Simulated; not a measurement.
**CH₂Cl₂Si: single-point calculation**

- system: CH₂Cl₂Si
- method: SVWN5/def2-SVP, RKS

The geometry was optimised with B3LYP/def2-SVP.

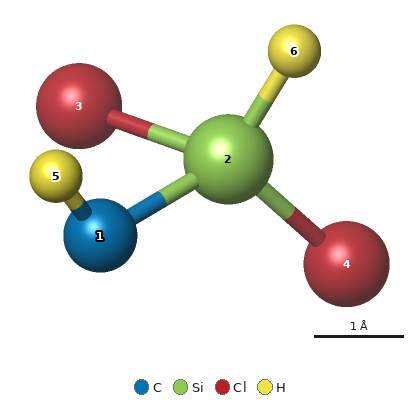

*The structure (ball-and-stick view, seen at a tilt; atoms are numbered from 1 in the order of the input).*

Bond lengths as drawn: Cl–Si 2.06 to 2.13 Å, C–H 1.11 Å, C–Si 1.83 Å and H–Si 1.48 Å.

The input
```yaml
crystal:
  periodic: [false, false, false]
  atoms:
    - symbol: C
      position_ang: [-0.697835, 0.824148, 0.022482]
    - symbol: Si
      position_ang: [0.344306, -0.657976, 0.281241]
    - symbol: Cl
      position_ang: [1.186871, 0.362059, -1.392720]
    - symbol: Cl
      position_ang: [-0.511424, -2.462346, -0.205433]
    - symbol: H
      position_ang: [-0.247040, 1.693445, 0.550326]
    - symbol: H
      position_ang: [1.434223, -0.954529, 1.243704]
basis:
  gaussian: {orbitals: def2-SVP}
hamiltonian: {xc: {name: SVWN5}}
```

Hardware: 1 thread of Intel Xeon @ 2.90GHz (Ice Lake), 32 GiB of memory available, shared host.

Launched with:
```bash
dft run molecule.yaml --threads 1 --pin off --max-ram 3480MiB --events-out events.jsonl --progress --plain --runs-dir runs
```

What the program printed
```
Functional definition: SVWN5
  name "SVWN5"
  exchange = slater_x
  correlation = vwn5_c
860 factors; their error is unknown
mean field evaluation 1: about -33849.2527 eV, gradient 5.4e1 eV
mean field evaluation 2: about -33794.3399 eV, gradient 1.0e2 eV
mean field evaluation 4: about -33856.7697 eV, gradient 1.5e1 eV
mean field evaluation 8: about -33857.4298 eV, gradient 2.0e-1 eV
mean field evaluation 16: about -33857.3655 eV, gradient 2.2e-4 eV
mean field -33857.36552154 eV, -1244.2352335699 hartree, gradient 3.5e-5 eV, S^2 0.000000; 0 other end points of the search recorded, 0 dependent functions left out
reference -33857.36554722 eV, -1244.2352345137 hartree; 28, 28 occupied and 50, 50 virtual orbitals, 860 factors
Total energy: -33857.36554722 eV, -1244.2352345137 hartree
```

Results in brief

- outcome: converged
- total energy: −1244.235235 hartree
- basis functions: 78
- SCF solution under orbital rotations: stable
- wall time: 0.85 s
- peak memory: 0.12 GiB
